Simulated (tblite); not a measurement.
# Run report: C2H11AsS2Si2, geometry relaxation

The run: geometry relaxation of C2H11AsS2Si2. Method and program: GFN2-xTB geometry optimisation, gas phase (tblite 0.8.0).

It belongs to a series of runs on one base structure; here: H on Si replaced by SCH3.

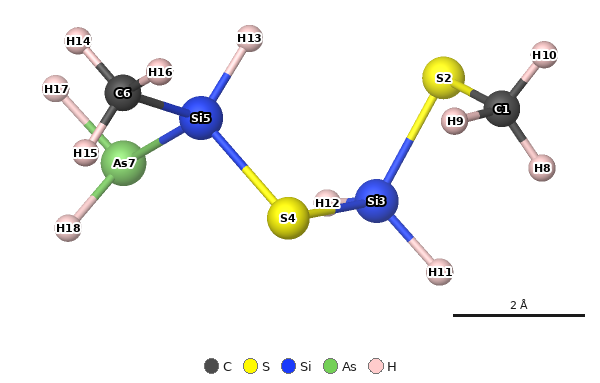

*The input geometry (ball-and-stick view, seen at a tilt; atoms are numbered from 1 in the order of the input).*

Bond lengths as drawn: As–H 1.56 Å, As–Si 2.31 Å, C–H 1.10 to 1.12 Å, C–S 1.82 Å, C–Si 1.87 Å, H–Si 1.46 to 1.48 Å and S–Si 2.14 to 2.17 Å.

The input:
```
{"job": {"kind": "relax", "xc": "GFN2-xTB", "basis": "xTB"}, "charge": 0, "multiplicity": 1}
C      3.440400    -0.149600    -0.439700
S      2.224500    -1.457700    -0.814400
Si     1.208000    -1.284100     1.082700
S      0.260500     0.656700     1.235700
Si    -1.210600     0.223400    -0.258300
C     -2.079800     1.810100    -0.735300
As    -2.775500    -1.273500     0.555000
H      4.016200    -0.391400     0.479600
H      2.916000     0.820800    -0.303800
H      4.131600    -0.057600    -1.286700
H      2.163900    -1.440200     2.173000
H      0.186300    -2.347200     1.194400
H     -0.574900    -0.332000    -1.455700
H     -2.833300     1.599100    -1.512700
H     -2.571500     2.248400     0.165400
H     -1.334900     2.534700    -1.116400
H     -3.771200    -0.957200    -0.601000
H     -3.404400    -0.196400     1.493100
```

The first line tells a small driver script what to run in tblite; the rest is the geometry in Å.

Launched with:
```bash
OMP_NUM_THREADS=1 python <driver script> task.json out
```

The program's output:
```
step      E/eV     max force
  0    -605.98602    0.966
  1    -606.07736    0.614
  2    -606.14341    0.426
  3    -606.16183    0.366
  4    -606.18638    0.365
  5    -606.19586    0.261
  6    -606.20582    0.168
  7    -606.20956    0.157
  8    -606.21328    0.180
  9    -606.21702    0.170
 10    -606.22143    0.175
 11    -606.22557    0.159
 12    -606.22977    0.146
 13    -606.23406    0.157
 14    -606.23807    0.154
 15    -606.24167    0.179
 16    -606.24511    0.157
 17    -606.24822    0.115
 18    -606.25071    0.106
 19    -606.25250    0.093
 20    -606.25400    0.110
 21    -606.25569    0.110
 22    -606.25757    0.124
 23    -606.25903    0.084
 24    -606.25985    0.058
 25    -606.26043    0.061
 26    -606.26116    0.076
 27    -606.26217    0.101
 28    -606.26332    0.105
 29    -606.26431    0.092
 30    -606.26503    0.085
 31    -606.26564    0.056
 32    -606.26622    0.064
 33    -606.26672    0.064
 34    -606.26711    0.054
 35    -606.26745    0.046
 36    -606.26781    0.046
 37    -606.26819    0.062
 38    -606.26852    0.049
 39    -606.26877    0.049
 40    -606.26895    0.036
 41    -606.26913    0.045
 42    -606.26935    0.052
 43    -606.26963    0.047
 44    -606.26991    0.035
 45    -606.27013    0.032
 46    -606.27028    0.027
 47    -606.27040    0.024
 48    -606.27053    0.027
 49    -606.27069    0.026
 50    -606.27084    0.030
 51    -606.27097    0.027
 52    -606.27106    0.021
 53    -606.27114    0.020
 54    -606.27123    0.021
 55    -606.27131    0.022
 56    -606.27138    0.021
 57    -606.27144    0.021
 58    -606.27153    0.028
 59    -606.27167    0.044
 60    -606.27188    0.051
 61    -606.27214    0.042
 62    -606.27238    0.035
 63    -606.27261    0.040
 64    -606.27288    0.042
 65    -606.27324    0.052
 66    -606.27367    0.057
 67    -606.27408    0.050
 68    -606.27440    0.055
 69    -606.27466    0.044
 70    -606.27489    0.035
 71    -606.27506    0.034
 72    -606.27518    0.044
 73    -606.27531    0.042
 74    -606.27543    0.025
 75    -606.27557    0.024
 76    -606.27566    0.030
 77    -606.27577    0.025
 78    -606.27586    0.023
 79    -606.27595    0.021
 80    -606.27608    0.037
 81    -606.27631    0.058
 82    -606.27667    0.068
 83    -606.27710    0.055
 84    -606.27739    0.037
 85    -606.27757    0.034
 86    -606.27773    0.035
 87    -606.27796    0.040
 88    -606.27833    0.048
 89    -606.27882    0.056
 90    -606.27924    0.051
 91    -606.27954    0.055
 92    -606.27990    0.043
 93    -606.28028    0.047
 94    -606.28067    0.047
 95    -606.28089    0.032
 96    -606.28106    0.023
 97    -606.28115    0.022
 98    -606.28127    0.028
 99    -606.28143    0.026
100    -606.28165    0.030
101    -606.28186    0.036
102    -606.28205    0.035
103    -606.28222    0.027
104    -606.28240    0.027
105    -606.28264    0.029
106    -606.28293    0.037
107    -606.28325    0.041
108    -606.28356    0.045
109    -606.28384    0.036
110    -606.28418    0.040
111    -606.28456    0.044
112    -606.28497    0.079
113    -606.28545    0.075
114    -606.28595    0.060
115    -606.28635    0.032
116    -606.28652    0.026
117    -606.28664    0.025
118    -606.28672    0.020
119    -606.28679    0.017
120    -606.28684    0.016
121    -606.28688    0.018
122    -606.28694    0.021
123    -606.28702    0.024
124    -606.28711    0.024
125    -606.28720    0.020
126    -606.28726    0.015
127    -606.28730    0.017
128    -606.28735    0.019
129    -606.28741    0.021
130    -606.28750    0.026
131    -606.28762    0.032
132    -606.28775    0.034
133    -606.28790    0.031
134    -606.28807    0.028
135    -606.28828    0.039
136    -606.28853    0.045
137    -606.28882    0.044
138    -606.28913    0.035
139    -606.28941    0.028
140    -606.28968    0.039
141    -606.28999    0.045
142    -606.29020    0.057
143    -606.29054    0.046
144    -606.29077    0.030
145    -606.29103    0.045
146    -606.29124    0.048
147    -606.29163    0.047
148    -606.29196    0.052
149    -606.29220    0.039
150    -606.29248    0.032
151    -606.29271    0.035
152    -606.29297    0.047
153    -606.29339    0.055
154    -606.29380    0.049
155    -606.29411    0.037
156    -606.29428    0.034
157    -606.29434    0.035
158    -606.29451    0.031
159    -606.29467    0.030
160    -606.29493    0.040
161    -606.29513    0.036
162    -606.29530    0.028
163    -606.29542    0.023
164    -606.29552    0.021
165    -606.29562    0.025
166    -606.29575    0.026
167    -606.29591    0.020
168    -606.29603    0.020
169    -606.29610    0.021
170    -606.29616    0.020
171    -606.29623    0.015
172    -606.29629    0.015
173    -606.29636    0.019
174    -606.29646    0.030
175    -606.29660    0.038
176    -606.29676    0.036
177    -606.29691    0.029
178    -606.29705    0.027
179    -606.29718    0.034
180    -606.29745    0.046
181    -606.29775    0.051
182    -606.29776    0.077
183    -606.29815    0.053
184    -606.29836    0.036
185    -606.29861    0.037
186    -606.29904    0.049
187    -606.29950    0.038
188    -606.29991    0.030
189    -606.30011    0.029
190    -606.30027    0.030
191    -606.30048    0.027
192    -606.30072    0.035
193    -606.30087    0.023
194    -606.30099    0.021
195    -606.30108    0.017
196    -606.30116    0.027
197    -606.30124    0.027
198    -606.30133    0.039
199    -606.30144    0.033
200    -606.30160    0.036
201    -606.30185    0.041
202    -606.30213    0.037
203    -606.30254    0.039
204    -606.30305    0.054
205    -606.30363    0.067
206    -606.30426    0.068
207    -606.30498    0.057
208    -606.30573    0.053
209    -606.30635    0.046
210    -606.30668    0.063
211    -606.30716    0.050
212    -606.30761    0.037
213    -606.30833    0.043
214    -606.30836    0.087
215    -606.30878    0.027
216    -606.30889    0.015
217    -606.30895    0.014
218    -606.30898    0.017
219    -606.30903    0.015
220    -606.30905    0.008
```

Trajectory as extended XYZ (Å, eV, eV/Å), 6 of the 221 frames kept, from step=0 to step=220:
```
18
Properties=species:S:1:pos:R:3:forces:R:3 step=0 energy=-605.98602
C     3.4404   -0.1496   -0.4397    0.3330   0.6210   0.2490
S     2.2245   -1.4577   -0.8144    0.0870   0.1610   0.4920
Si    1.2080   -1.2841    1.0827   -0.3060  -0.2290   0.1790
S     0.2605    0.6567    1.2357    0.6430  -0.3660   0.2260
Si   -1.2106    0.2234   -0.2583   -0.5550  -0.4970  -0.3880
C    -2.0798    1.8101   -0.7353   -0.0390   0.9580   0.1210
As   -2.7755   -1.2735    0.5550   -0.7510   0.0650   0.1870
H     4.0162   -0.3914    0.4796   -0.4310   0.0850  -0.6480
H     2.9160    0.8208   -0.3038    0.2990  -0.6570  -0.0580
H     4.1316   -0.0576   -1.2867   -0.2900  -0.1460   0.2550
H     2.1639   -1.4402    2.1730   -0.0300   0.2210  -0.1300
H     0.1863   -2.3472    1.1944    0.2680   0.2950  -0.2200
H    -0.5749   -0.3320   -1.4557    0.1990   0.0240  -0.0500
H    -2.8333    1.5991   -1.5127    0.3840   0.2600   0.4650
H    -2.5715    2.2484    0.1654    0.2770  -0.2070  -0.8410
H    -1.3349    2.5347   -1.1164   -0.6810  -0.2000   0.1340
H    -3.7712   -0.9572   -0.6010    0.4130   0.0340   0.5630
H    -3.4044   -0.1964    1.4931    0.1800  -0.4200  -0.5360
18
Properties=species:S:1:pos:R:3:forces:R:3 step=44 energy=-606.26991
C     3.4904   -0.1374   -0.4642   -0.0130  -0.0310  -0.0040
S     2.4273   -1.6140   -0.5763    0.0170   0.0290   0.0080
Si    1.2305   -1.3278    1.1793    0.0100  -0.0040  -0.0040
S     0.2361    0.5543    1.1281    0.0170  -0.0030   0.0060
Si   -1.3433    0.1758   -0.3462    0.0160   0.0040  -0.0060
C    -2.0471    1.9044   -0.7102   -0.0150  -0.0040  -0.0010
As   -2.8694   -1.3701    0.5264   -0.0270   0.0010  -0.0010
H     4.1690   -0.2456    0.3768   -0.0080   0.0040  -0.0090
H     2.8745    0.7496   -0.3439   -0.0040  -0.0230  -0.0110
H     4.0517   -0.0864   -1.3911   -0.0080   0.0190   0.0070
H     2.0859   -1.2617    2.3494   -0.0110   0.0200   0.0000
H     0.2852   -2.4295    1.1388   -0.0210  -0.0120   0.0070
H    -0.6560   -0.3309   -1.5442    0.0190  -0.0030   0.0010
H    -2.8296    1.8359   -1.4603   -0.0130  -0.0050  -0.0180
H    -2.4825    2.3394    0.1852    0.0040   0.0180   0.0280
H    -1.2881    2.5896   -1.0745    0.0080   0.0000   0.0050
H    -3.8634   -1.0075   -0.5399    0.0140  -0.0050   0.0020
H    -3.4802   -0.3317    1.4219    0.0140  -0.0050  -0.0090
18
Properties=species:S:1:pos:R:3:forces:R:3 step=88 energy=-606.27833
C     3.3470   -0.1581   -0.5332   -0.0060  -0.0320   0.0010
S     2.4044   -1.7167   -0.4408    0.0270   0.0400  -0.0020
Si    1.2182   -1.3376    1.3038   -0.0060   0.0420   0.0000
S     0.2812    0.5741    1.1721    0.0170  -0.0340   0.0130
Si   -1.2381    0.2133   -0.3641    0.0010   0.0040  -0.0390
C    -2.0120    1.9272   -0.6615    0.0050  -0.0340  -0.0030
As   -2.7516   -1.4113    0.3756   -0.0240  -0.0090  -0.0090
H     4.0877   -0.1336    0.2607   -0.0200  -0.0110  -0.0090
H     2.6663    0.6836   -0.4432   -0.0010  -0.0060  -0.0020
H     3.8380   -0.1446   -1.5003   -0.0060   0.0010   0.0030
H     2.0539   -1.2328    2.4847    0.0150   0.0090   0.0020
H     0.2462   -2.4179    1.3043   -0.0120   0.0030   0.0050
H    -0.4926   -0.2247   -1.5576   -0.0100   0.0370   0.0200
H    -2.8578    1.8340   -1.3377    0.0060   0.0040   0.0040
H    -2.3733    2.3511    0.2726    0.0090   0.0000  -0.0100
H    -1.3102    2.6329   -1.0949    0.0110  -0.0070   0.0130
H    -3.7207   -1.0018   -0.6963    0.0040  -0.0050   0.0090
H    -3.3953   -0.4307    1.3108   -0.0110  -0.0040   0.0030
18
Properties=species:S:1:pos:R:3:forces:R:3 step=132 energy=-606.28775
C     3.0965   -0.2289   -0.6446    0.0040   0.0060  -0.0010
S     2.2042   -1.7858   -0.3373    0.0070  -0.0010   0.0040
Si    1.2254   -1.2816    1.5042    0.0040   0.0050  -0.0130
S     0.2399    0.5967    1.3354   -0.0080   0.0100   0.0060
Si   -1.1200    0.2655   -0.3558    0.0220   0.0090   0.0250
C    -1.9410    1.9652   -0.5860   -0.0050   0.0020  -0.0080
As   -2.5820   -1.5079    0.0858   -0.0180  -0.0010   0.0120
H     3.8842   -0.1129    0.0931    0.0160  -0.0050  -0.0030
H     2.4035    0.6061   -0.5889   -0.0020  -0.0050  -0.0080
H     3.5236   -0.2980   -1.6392   -0.0020  -0.0030   0.0010
H     2.2008   -1.0584    2.5544    0.0080  -0.0070   0.0030
H     0.2914   -2.3756    1.7039   -0.0190  -0.0020   0.0070
H    -0.2445   -0.0101   -1.5064    0.0000   0.0000  -0.0060
H    -2.7845    1.8745   -1.2644   -0.0160   0.0220  -0.0050
H    -2.3055    2.3559    0.3606   -0.0120  -0.0220  -0.0010
H    -1.2546    2.6984   -0.9977    0.0080   0.0050  -0.0010
H    -3.5214   -1.0020   -0.9703    0.0010  -0.0060  -0.0030
H    -3.3249   -0.6947    1.1084    0.0130  -0.0070  -0.0120
18
Properties=species:S:1:pos:R:3:forces:R:3 step=176 energy=-606.29676
C     2.9875   -0.4041   -0.7448    0.0210   0.0100  -0.0070
S     2.0265   -1.8614   -0.2274   -0.0080   0.0080  -0.0010
Si    1.2279   -1.1471    1.6338    0.0010  -0.0020  -0.0020
S     0.2706    0.7369    1.3849    0.0010  -0.0070  -0.0350
Si   -1.0407    0.3745   -0.3428    0.0170   0.0080   0.0230
C    -2.0112    2.0027   -0.4839   -0.0080   0.0000   0.0070
As   -2.3391   -1.5518   -0.0629    0.0050  -0.0010   0.0200
H     3.8754   -0.3155   -0.1260   -0.0070  -0.0140   0.0050
H     2.3765    0.4900   -0.6571   -0.0020  -0.0040   0.0030
H     3.2715   -0.5638   -1.7797   -0.0020  -0.0020   0.0050
H     2.3022   -0.8729    2.5683    0.0160   0.0020   0.0150
H     0.2883   -2.1873    2.0150   -0.0120  -0.0060   0.0030
H    -0.1272    0.2625   -1.4918    0.0080   0.0080  -0.0010
H    -2.5851    2.0148   -1.4055   -0.0120   0.0090  -0.0080
H    -2.7062    2.1109    0.3453    0.0020   0.0030   0.0020
H    -1.3549    2.8673   -0.4772   -0.0060   0.0050  -0.0090
H    -3.2227   -1.1125   -1.1929   -0.0180   0.0000  -0.0070
H    -3.2481   -0.8371    0.8996    0.0060  -0.0170  -0.0120
18
Properties=species:S:1:pos:R:3:forces:R:3 step=220 energy=-606.30905
C     2.9777   -0.6493   -0.7420    0.0020   0.0030   0.0010
S     1.8552   -1.9363   -0.1091   -0.0030   0.0020  -0.0030
Si    1.1710   -0.9905    1.6956   -0.0040  -0.0070  -0.0020
S     0.3602    0.9331    1.2822    0.0000   0.0020   0.0000
Si   -0.9730    0.5653   -0.4305    0.0010   0.0040   0.0010
C    -2.1853    2.0294   -0.3659   -0.0010   0.0030   0.0000
As   -1.9693   -1.5533   -0.3845    0.0060  -0.0010  -0.0040
H     3.9079   -0.6791   -0.1826   -0.0020   0.0030   0.0010
H     2.5102    0.3268   -0.6478   -0.0040  -0.0060  -0.0010
H     3.1643   -0.8765   -1.7861    0.0050  -0.0030   0.0010
H     2.2922   -0.7294    2.5785   -0.0010   0.0000   0.0010
H     0.1609   -1.9119    2.1915    0.0020   0.0040  -0.0010
H    -0.0807    0.7276   -1.5925   -0.0020  -0.0010   0.0000
H    -2.8390    2.0081   -1.2333    0.0000   0.0000  -0.0010
H    -2.8084    1.9792    0.5240    0.0060   0.0020  -0.0010
H    -1.6684    2.9838   -0.3526   -0.0020  -0.0060   0.0040
H    -3.0209   -1.0726   -1.3452   -0.0010  -0.0030   0.0050
H    -2.8635   -1.1483    0.7553   -0.0030   0.0010   0.0010
```

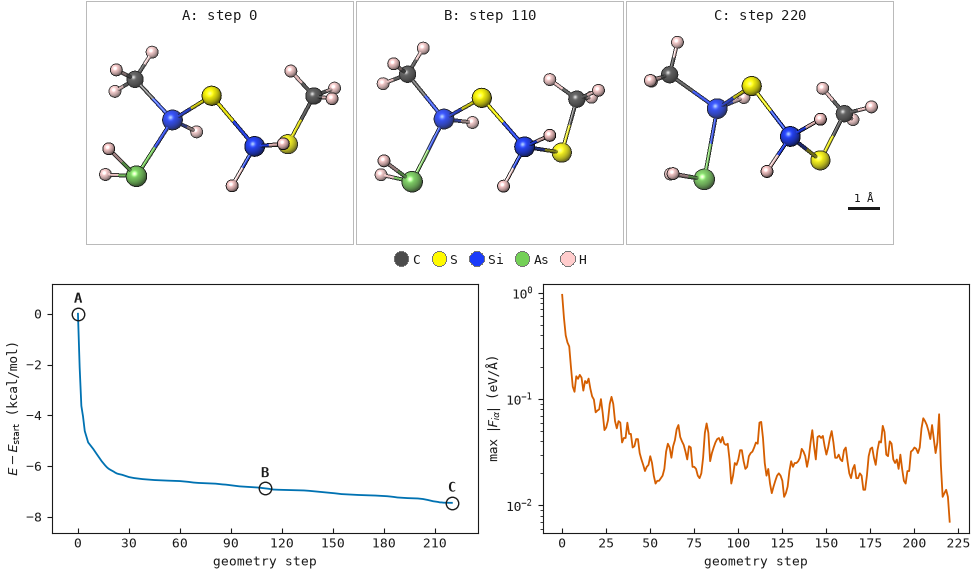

*Frames of the relaxation (ball-and-stick view, seen at a tilt) above the curves, on which the letters mark them (steps are counted from 0).*

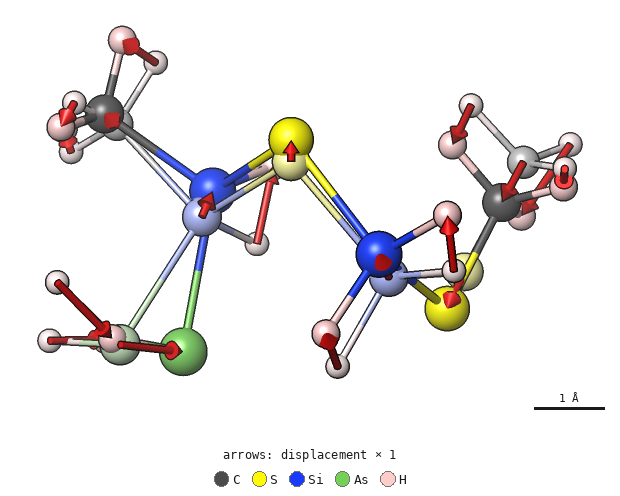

*Start (faint) and end (solid) with the displacements as red arrows, at true length (ball-and-stick view, seen at a tilt). The two geometries are laid on each other by the best rigid fit.*

The largest moves after the best rigid fit, 1.33 Å, are those of H10 and H18. Largest moves by element: H 1.33 Å, As 1.28 Å, S 0.95 Å, Si 0.73 Å, C 0.71 Å. Among the contacts that change: S4–Si5 2.141 → 2.201 Å, As7–H17 1.558 → 1.503 Å, Si3–S4 2.165 → 2.128 Å, Si5–C6 1.871 → 1.902 Å. Among the angles that change: Si3–S4–Si5 94.0° → 103.3°, H11–Si3–H12 108.6° → 116.3°, S4–Si5–H13 110.4° → 103.2°. The energy falls by 7.45 kcal/mol in 220 geometry steps. The largest force component goes from 0.96 to 0.007 eV/Å. (Atoms are counted from 1 in the order of the input.)

Key numbers:

```tsv
quantity	value
outcome	converged
total energy	−606.3091 eV
hardware	1 CPU thread, shared host
wall time	2.5 s
peak memory	0.18 GiB
```

Hardware used: one thread of Arm Neoverse V1. The machine was shared with other jobs.
